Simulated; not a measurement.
## Electronic structure of C2H9InO2 (SMILES [CH3][In-]([CH3])([OH])[OH2+]) in real space

```xyz
14

C    -1.8367    1.2497    0.4273
In   -0.2422   -0.1569    0.1663
C     1.0413   -1.3781    1.3678
O    -0.1780   -0.8708   -1.7875
O     1.3947    1.0184   -1.1362
H    -1.6795    2.0874   -0.2537
H    -2.7929    0.7807    0.1881
H    -1.8796    1.6263    1.4495
H     0.4591   -2.0218    2.0288
H     1.6987   -0.7633    1.9848
H     1.6455   -2.0068    0.7126
H    -0.9695   -0.7483   -2.3138
H     1.0054    0.3653   -1.7842
H     2.3205    0.7886   -1.0209
```

Geometry: PBE0-D4/def2-TZVP; core potentials replace the inner electrons of In.

These are results of RKS PBE0-D4/def2-TZVPP, not measurements.

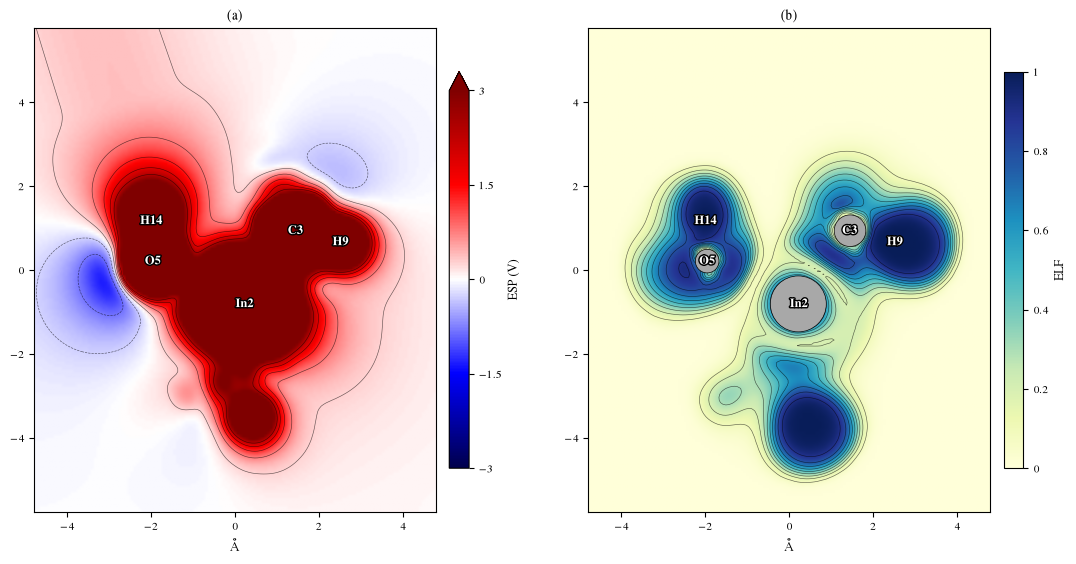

Figure 1. (a) molecular electrostatic potential; (b) electron localisation function on the plane of atoms In2, O5 and H14. Grey discs cover the atomic cores in the ELF map.

Describe what can be read from this map.

The plane passes through In, C, O and H nuclei. C–In (2.14 Å): the ELF peaks at about 0.90 in the valence shell of C, 0.7 Å from its nucleus, and drops to about 0.20 between the two atoms. O–H (0.96 Å): the ELF climbs to about 1 towards the hydrogen, as it does in any bond to H: a covalent bond by its length. In–O (2.40 Å): the ELF is about 0.10 at the midpoint. C–H (1.09 Å): the ELF climbs to about 1 towards the hydrogen; a covalent bond by its length. The ELF also peaks beside O5, away from the bonds: lone-pair regions. In this plane, outside the dense part of the molecule, the potential is most negative (−1.3 V) near O5.

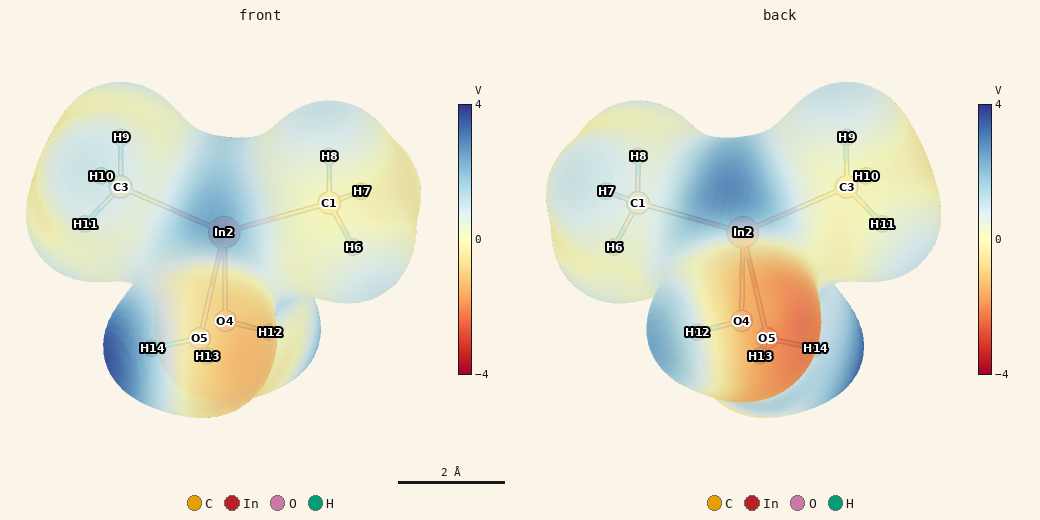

Figure 2. The molecular electrostatic potential painted on the density surface at 0.004 e/bohr³, seen from the front and from behind; the colour scale runs from red (negative) to blue (positive).

Describe the electrostatic potential map.

The most negative region (about −2.2 V) lies over O4, the most positive (about +3.5 V) over H14. O4 is a likely acceptor of a hydrogen bond.

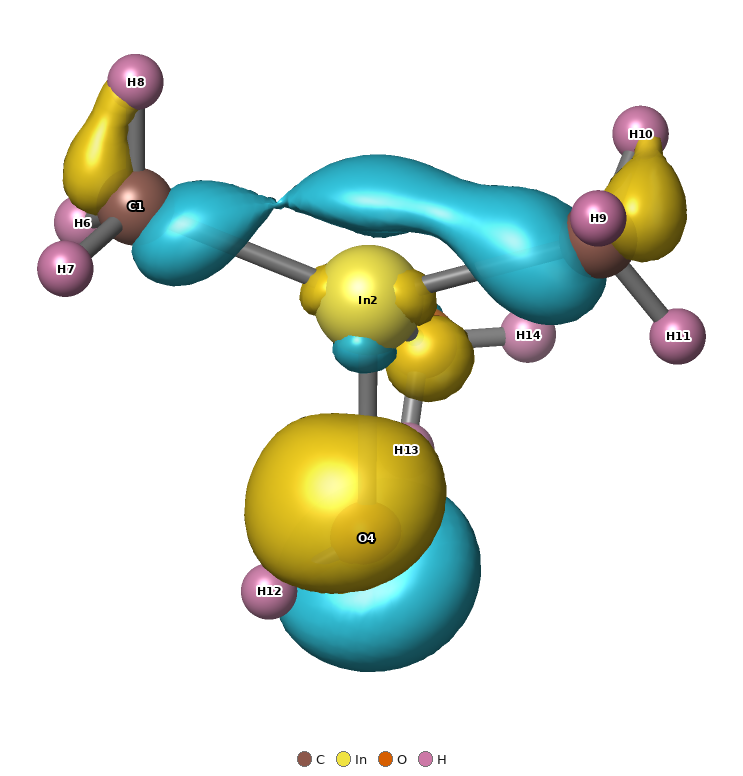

Figure 3. The HOMO−1 at ±0.15 Å⁻³ᐟ² (yellow and cyan are the two phases), seen at an oblique angle.

Where does this orbital lie, and at what energy?

It lies mainly on O4 (about 55 %), In2 (about 15 %) and C3 (about 10 %). Its energy is −7.89 eV.

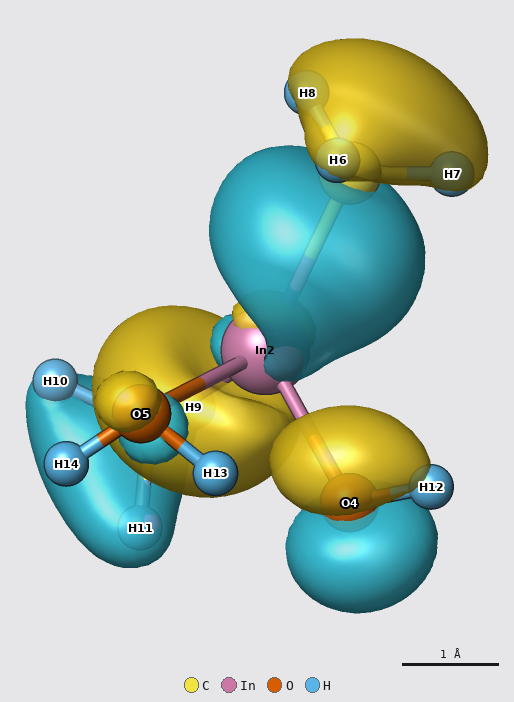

Figure 4. The HOMO at ±0.1 Å⁻³ᐟ² (yellow and cyan are the two phases), seen at an oblique angle.

What is the character of this orbital?

It lies mainly on C1 (about 25 %), C3 (about 20 %), In2 (about 20 %) and O4 (about 15 %). Its energy is −7.22 eV.

Cost: the PBE0-D4/def2-TZVPP single point behind this (14 atoms in its input) needed 5.5 s of wall time on 4 threads of Arm Neoverse V1. Command: `dft run in.yaml --threads 4 --pin off --events-out ev --progress --plain --max-ram 11315MiB`. The host was shared, so the time is rough. The program was a development build.
